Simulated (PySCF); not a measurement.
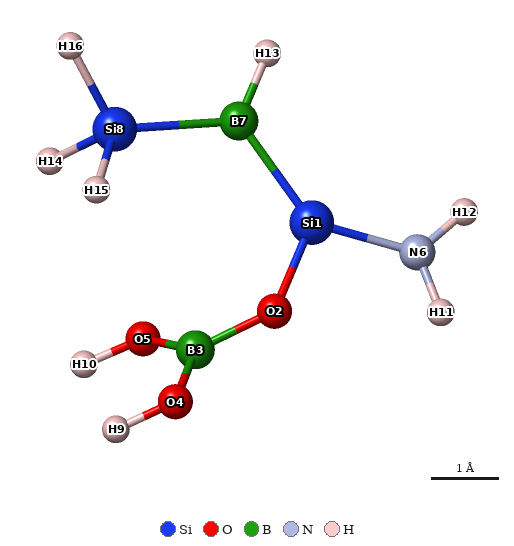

The starting structure (ball-and-stick view, seen at a tilt; atoms are numbered from 1 in the order of the input).

# B$_{2}$Si$_{2}$NH$_{8}$O$_{3}$: geometry relaxation

- system: B$_{2}$Si$_{2}$NH$_{8}$O$_{3}$, multiplicity 2, SMILES N[Si](B[SiH3])OB(O)O
- method: PBE0-D3(BJ)/def2-SVP geometry optimisation, gas phase (PySCF 2.14.0)

### Input
```
{"job": {"xc": "PBE0", "basis": "def2-SVP", "d3": "d3bj", "grid": 2, "kind": "geom", "shake": 0.01}, "charge": 0, "multiplicity": 2}
Si     0.561209    -0.543637    -1.285378
O      1.170847    -0.780017     0.193437
B      0.638781    -0.689600     1.411567
O      1.529810    -0.404258     2.449588
O     -0.684040    -0.929954     1.554642
N      1.441929    -1.674164    -2.170081
B     -0.730751     0.815831    -1.600644
Si    -1.417273     1.826342    -0.071483
H      1.103202    -0.339194     3.342144
H     -1.064269    -0.800857     2.443227
H      2.149007    -2.256552    -1.733166
H      1.420425    -1.761679    -3.161307
H     -1.144084     1.042009    -2.707210
H     -2.621504     1.247777     0.648007
H     -0.462894     2.021821     1.038276
H     -1.901846     3.214817    -0.329475
```

The first line tells a small driver script what to run in PySCF; the rest is the geometry in Å.

Run on 1 CPU thread, shared host.

Run as:
```bash
OMP_NUM_THREADS=1 python <driver script> task.json out
```

### Output
```
step   0  E = -913.05411240  max force = 0.048047
step   1  E = -913.06252563  max force = 0.006008
step   2  E = -913.06288673  max force = 0.004012
step   3  E = -913.06313031  max force = 0.003864
step   4  E = -913.06323873  max force = 0.001416
step   5  E = -913.06331961  max force = 0.001568
step   6  E = -913.06335844  max force = 0.000639
step   7  E = -913.06337855  max force = 0.000420
step   8  E = -913.06338414  max force = 0.000419
optimisation converged
```

### Trajectory as extended XYZ (Å, eV, eV/Å), 9 frames, from step=0 to step=8
```
16
Properties=species:S:1:pos:R:3:forces:R:3 step=0 energy=-24845.46791
Si    0.5612   -0.5436   -1.2854   -0.4468   0.4103  -0.6367
O     1.1708   -0.7800    0.1934    0.9218  -0.2234  -0.2048
B     0.6388   -0.6896    1.4116    0.7477   0.3335   2.4707
O     1.5298   -0.4043    2.4496   -1.3986  -0.0928   0.5493
O    -0.6840   -0.9300    1.5546   -0.8151  -0.0360   0.7753
N     1.4419   -1.6742   -2.1701    0.0456   0.0182   0.2121
B    -0.7308    0.8158   -1.6006    0.2356  -0.3861  -0.5427
Si   -1.4173    1.8263   -0.0715   -0.8074   0.2402   0.7294
H     1.1032   -0.3392    3.3421    0.6222  -0.1002  -1.3979
H    -1.0643   -0.8009    2.4432    0.3210  -0.0559  -0.7507
H     2.1490   -2.2565   -1.7332   -0.0745   0.0763   0.0684
H     1.4204   -1.7617   -3.1613   -0.0740  -0.0841  -0.8490
H    -1.1441    1.0420   -2.7072    0.0042  -0.0765  -0.1725
H    -2.6215    1.2478    0.6480    0.1352  -0.1659  -0.2306
H    -0.4629    2.0218    1.0383    0.5042  -0.0186   0.3438
H    -1.9019    3.2148   -0.3295    0.0789   0.1610  -0.3642
16
Properties=species:S:1:pos:R:3:forces:R:3 step=1 energy=-24845.69684
Si    0.5850   -0.5437   -1.2225   -0.1804   0.2451  -0.0400
O     1.2290   -0.8017    0.2722    0.1078  -0.1229  -0.0526
B     0.6798   -0.7141    1.5273   -0.2825  -0.1092  -0.2536
O     1.5159   -0.4233    2.5488    0.2923   0.0644  -0.0690
O    -0.6604   -0.9635    1.6281    0.1389  -0.0293  -0.1104
N     1.3881   -1.6180   -2.2490    0.1576  -0.0578   0.1701
B    -0.7057    0.7876   -1.5927    0.0234  -0.0484  -0.0391
Si   -1.4278    1.8437   -0.0755   -0.2154   0.1549   0.1906
H     1.0952   -0.3571    3.4024   -0.1103   0.0250   0.3089
H    -1.0585   -0.8283    2.4880   -0.0763   0.0484   0.1172
H     2.1143   -2.2301   -1.8967    0.0310  -0.0578  -0.0157
H     1.2914   -1.6401   -3.2541   -0.0879   0.0503  -0.0785
H    -1.0939    0.9698   -2.7211    0.0318  -0.0862  -0.0673
H    -2.6312    1.2304    0.5893    0.0107  -0.0598  -0.0433
H    -0.4494    2.0562    1.0432    0.1007  -0.0172   0.0533
H    -1.8833    3.2209   -0.4654    0.0587   0.0005  -0.0708
16
Properties=species:S:1:pos:R:3:forces:R:3 step=2 energy=-24845.70667
Si    0.5753   -0.5299   -1.2115    0.0711  -0.0196   0.0594
O     1.2374   -0.8275    0.2676   -0.0063  -0.0428   0.1666
B     0.6994   -0.7565    1.5289   -0.0465   0.0816  -0.0759
O     1.5536   -0.4633    2.5440   -0.0221   0.0069   0.0791
O    -0.6401   -0.9973    1.6424    0.0283   0.0026   0.0239
N     1.3962   -1.6087   -2.2210    0.0333  -0.0072  -0.2063
B    -0.7154    0.7976   -1.5818   -0.0411   0.0304  -0.0264
Si   -1.4685    1.8851   -0.0894   -0.0210   0.0370   0.1068
H     1.1494   -0.3996    3.4132    0.0196  -0.0209  -0.0521
H    -1.0352   -0.8458    2.5041    0.0085   0.0071  -0.0115
H     2.1197   -2.2392   -1.8930   -0.0489   0.0482   0.0737
H     1.2831   -1.6222   -3.2263   -0.0497   0.0163  -0.0329
H    -1.0827    0.9577   -2.7224    0.0217  -0.0657  -0.0320
H    -2.6898    1.2779    0.5474    0.0162  -0.0282  -0.0288
H    -0.5022    2.1020    1.0469    0.0033  -0.0292  -0.0152
H    -1.8917    3.2584   -0.5266    0.0338  -0.0164  -0.0284
16
Properties=species:S:1:pos:R:3:forces:R:3 step=3 energy=-24845.71330
Si    0.5936   -0.5441   -1.2105    0.0285  -0.0055   0.0259
O     1.2380   -0.8447    0.2776    0.0561  -0.1095   0.0324
B     0.6852   -0.7299    1.5290    0.0567   0.1297   0.0897
O     1.5373   -0.4532    2.5557   -0.1461  -0.0176   0.0656
O    -0.6639   -0.9091    1.6269   -0.0256  -0.0430   0.0956
N     1.4014   -1.6025   -2.2536    0.0458  -0.0016  -0.0620
B    -0.7013    0.7757   -1.5750   -0.0899   0.0865   0.0002
Si   -1.4575    1.8355   -0.0580    0.0567  -0.0215  -0.0075
H     1.1250   -0.3644    3.4219    0.0613  -0.0345  -0.1987
H    -1.0668   -0.7113    2.4771    0.0387  -0.0088  -0.0745
H     2.1248   -2.2432   -1.9461   -0.0349   0.0245   0.0161
H     1.2617   -1.5959   -3.2572   -0.0148   0.0074   0.0502
H    -1.0589    0.9344   -2.7202    0.0072  -0.0330   0.0100
H    -2.6820    1.2080    0.5503    0.0031   0.0171  -0.0092
H    -0.4869    2.0149    1.0846   -0.0479   0.0097  -0.0488
H    -1.8612    3.2185   -0.4803    0.0051   0.0001   0.0150
16
Properties=species:S:1:pos:R:3:forces:R:3 step=4 energy=-24845.71625
Si    0.5980   -0.5420   -1.1973   -0.0436   0.0537   0.0376
O     1.2486   -0.8462    0.2888    0.0402  -0.0537  -0.0728
B     0.6940   -0.7406    1.5398    0.0516  -0.0354   0.0610
O     1.5407   -0.4507    2.5646   -0.0451   0.0241  -0.0146
O    -0.6463   -0.9713    1.6451   -0.0384   0.0276   0.0159
N     1.3984   -1.5910   -2.2552    0.0241   0.0261   0.0292
B    -0.7063    0.7721   -1.5634   -0.0411   0.0464   0.0073
Si   -1.4653    1.8686   -0.0760    0.0591  -0.0403  -0.0484
H     1.1271   -0.3897    3.4290    0.0084  -0.0052  -0.0284
H    -1.0511   -0.7857    2.4958    0.0114   0.0014  -0.0201
H     2.1224   -2.2295   -1.9472    0.0002  -0.0194  -0.0259
H     1.2468   -1.5830   -3.2568    0.0059  -0.0037   0.0426
H    -1.0635    0.9035   -2.7120    0.0004  -0.0249  -0.0043
H    -2.6942    1.2584    0.5388   -0.0089   0.0095   0.0054
H    -0.5005    2.0741    1.0634   -0.0191  -0.0127  -0.0032
H    -1.8603    3.2418   -0.5352   -0.0051   0.0065   0.0187
16
Properties=species:S:1:pos:R:3:forces:R:3 step=5 energy=-24845.71845
Si    0.5934   -0.5423   -1.1957   -0.0074   0.0180   0.0187
O     1.2466   -0.8613    0.2861    0.0085  -0.0308  -0.0268
B     0.6952   -0.7439    1.5376   -0.0009   0.0027  -0.0049
O     1.5440   -0.4567    2.5587    0.0439   0.0122  -0.0472
O    -0.6492   -0.9496    1.6452   -0.0122  -0.0077  -0.0275
N     1.4039   -1.5867   -2.2499   -0.0032   0.0366  -0.0058
B    -0.7113    0.7720   -1.5671    0.0035   0.0021   0.0051
Si   -1.4674    1.8586   -0.0751    0.0118  -0.0132  -0.0359
H     1.1296   -0.3880    3.4199   -0.0261   0.0055   0.0807
H    -1.0495   -0.7462    2.4929   -0.0149   0.0082   0.0224
H     2.1238   -2.2297   -1.9427    0.0054  -0.0161  -0.0049
H     1.2547   -1.5758   -3.2508    0.0049  -0.0112  -0.0072
H    -1.0632    0.9023   -2.7173   -0.0012  -0.0213   0.0000
H    -2.7026    1.2514    0.5296   -0.0129   0.0062   0.0051
H    -0.5078    2.0448    1.0693    0.0056  -0.0008   0.0175
H    -1.8519    3.2398   -0.5183   -0.0048   0.0096   0.0107
16
Properties=species:S:1:pos:R:3:forces:R:3 step=6 energy=-24845.71951
Si    0.5961   -0.5487   -1.1906    0.0055   0.0030   0.0129
O     1.2489   -0.8793    0.2892    0.0065  -0.0266  -0.0095
B     0.6962   -0.7475    1.5393   -0.0183   0.0328   0.0089
O     1.5437   -0.4544    2.5602    0.0168  -0.0014  -0.0155
O    -0.6509   -0.9394    1.6446   -0.0003  -0.0159  -0.0150
N     1.4101   -1.5808   -2.2544   -0.0059   0.0283  -0.0013
B    -0.7111    0.7635   -1.5608    0.0119  -0.0034   0.0030
Si   -1.4701    1.8539   -0.0739    0.0058  -0.0098  -0.0228
H     1.1282   -0.3787    3.4216   -0.0054   0.0014   0.0204
H    -1.0534   -0.7169    2.4868   -0.0059   0.0029   0.0114
H     2.1273   -2.2315   -1.9572   -0.0001  -0.0059   0.0032
H     1.2555   -1.5617   -3.2543    0.0044  -0.0093  -0.0147
H    -1.0584    0.8846   -2.7134   -0.0084  -0.0091  -0.0013
H    -2.7143    1.2551    0.5215   -0.0070   0.0069   0.0021
H    -0.5174    2.0307    1.0782    0.0033   0.0025   0.0119
H    -1.8417    3.2398   -0.5146   -0.0031   0.0038   0.0063
16
Properties=species:S:1:pos:R:3:forces:R:3 step=7 energy=-24845.72006
Si    0.5981   -0.5552   -1.1849    0.0144  -0.0077  -0.0031
O     1.2480   -0.8963    0.2940   -0.0216  -0.0067  -0.0207
B     0.6916   -0.7482    1.5413   -0.0028   0.0071   0.0176
O     1.5402   -0.4432    2.5581   -0.0165   0.0006   0.0205
O    -0.6556   -0.9409    1.6474    0.0212  -0.0028  -0.0058
N     1.4182   -1.5730   -2.2576   -0.0022   0.0107   0.0018
B    -0.7116    0.7536   -1.5566    0.0146  -0.0059  -0.0004
Si   -1.4694    1.8505   -0.0752   -0.0086   0.0031  -0.0027
H     1.1269   -0.3633    3.4208    0.0053   0.0026  -0.0100
H    -1.0605   -0.7029    2.4846    0.0027  -0.0006  -0.0001
H     2.1312   -2.2309   -1.9656   -0.0015  -0.0009   0.0021
H     1.2619   -1.5476   -3.2573    0.0050  -0.0054  -0.0050
H    -1.0573    0.8626   -2.7112   -0.0120   0.0027   0.0051
H    -2.7237    1.2647    0.5132    0.0000   0.0033  -0.0010
H    -0.5230    2.0176    1.0843    0.0009   0.0003   0.0016
H    -1.8264    3.2414   -0.5130    0.0011  -0.0003   0.0000
16
Properties=species:S:1:pos:R:3:forces:R:3 step=8 energy=-24845.72021
Si    0.5998   -0.5591   -1.1833    0.0077  -0.0014  -0.0088
O     1.2490   -0.9021    0.2954    0.0061   0.0050   0.0087
B     0.6910   -0.7485    1.5420   -0.0215   0.0047   0.0108
O     1.5311   -0.4278    2.5610    0.0050  -0.0034  -0.0102
O    -0.6545   -0.9523    1.6450   -0.0051  -0.0006   0.0043
N     1.4230   -1.5710   -2.2591    0.0037  -0.0013   0.0055
B    -0.7123    0.7476   -1.5541    0.0126  -0.0060  -0.0019
Si   -1.4660    1.8507   -0.0756   -0.0095   0.0069   0.0085
H     1.1129   -0.3456    3.4212    0.0024   0.0016  -0.0138
H    -1.0640   -0.7099    2.4787    0.0020  -0.0030  -0.0022
H     2.1340   -2.2311   -1.9671   -0.0007  -0.0001   0.0000
H     1.2675   -1.5449   -3.2590    0.0024  -0.0009   0.0027
H    -1.0626    0.8505   -2.7079   -0.0102   0.0051   0.0047
H    -2.7235    1.2732    0.5145    0.0017  -0.0012  -0.0026
H    -0.5195    2.0159    1.0845   -0.0002  -0.0034  -0.0019
H    -1.8173    3.2429   -0.5140    0.0036  -0.0020  -0.0039
```

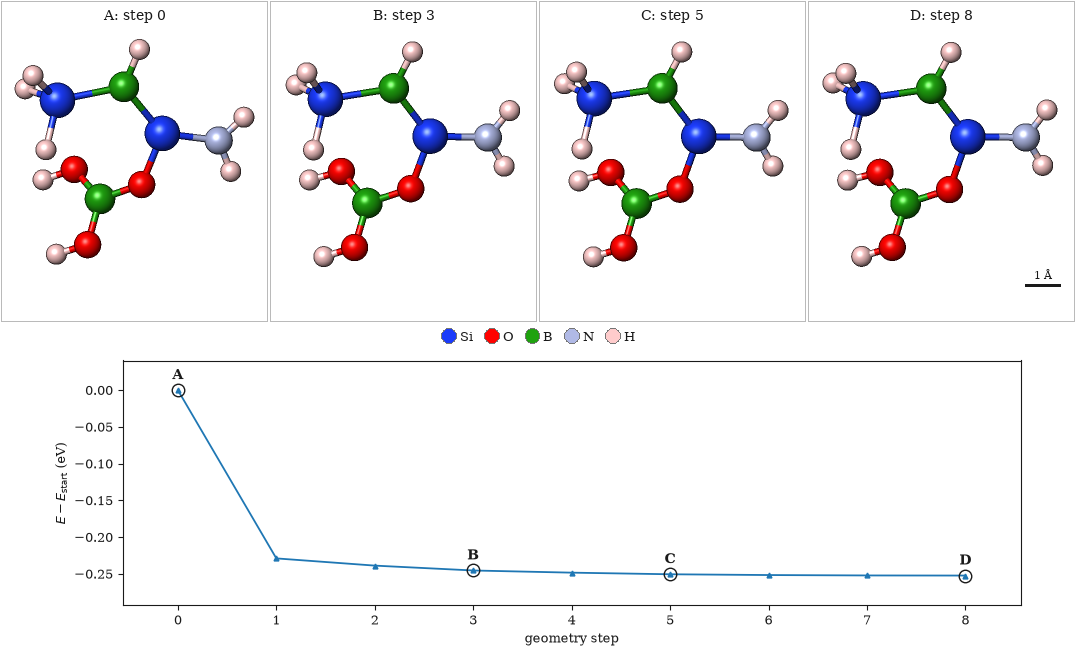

Frames of the relaxation (ball-and-stick view, seen at a tilt) above the curves, on which the letters mark them (steps are counted from 0).

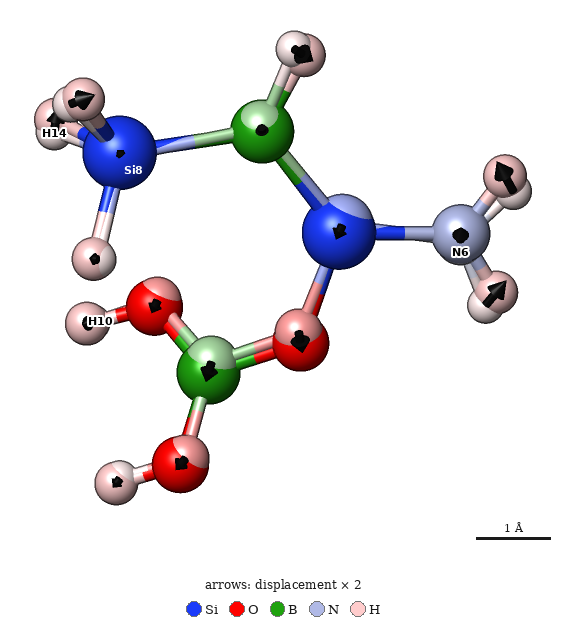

Start (faint) and end (solid) with the displacements as black arrows, magnified 2 times (ball-and-stick view, seen at a tilt). The two geometries are laid on each other by the best rigid fit. H12 moves most after the best rigid fit: 0.28 Å. Largest moves by element: H 0.28 Å, O 0.18 Å, B 0.15 Å, N 0.13 Å, Si 0.11 Å. Among the contacts that change: O2–B3 1.332 → 1.374 Å, B3–O4 1.397 → 1.359 Å, B7–Si8 1.957 → 1.993 Å, Si1–O2 1.617 → 1.651 Å. Among the angles that change: N6–Si1–B7 138.4° → 128.9°, H14–Si8–H16 100.3° → 106.0°, O2–Si1–B7 120.8° → 126.4°. The energy falls by 0.252 eV in 8 geometry steps. The largest force component goes from 2.5 to 0.021 eV/Å. (Atoms are counted from 1 in the order of the input.)

### Summary

- outcome: converged
- total energy: −913.063384 hartree
- ⟨S²⟩: 0.753
- dipole moment: 3.83 D
- point group: C1
- wall time: 4.1 min
- peak memory: 0.92 GiB

Hardware: one thread of AMD EPYC 7R43. The machine was shared with other jobs.
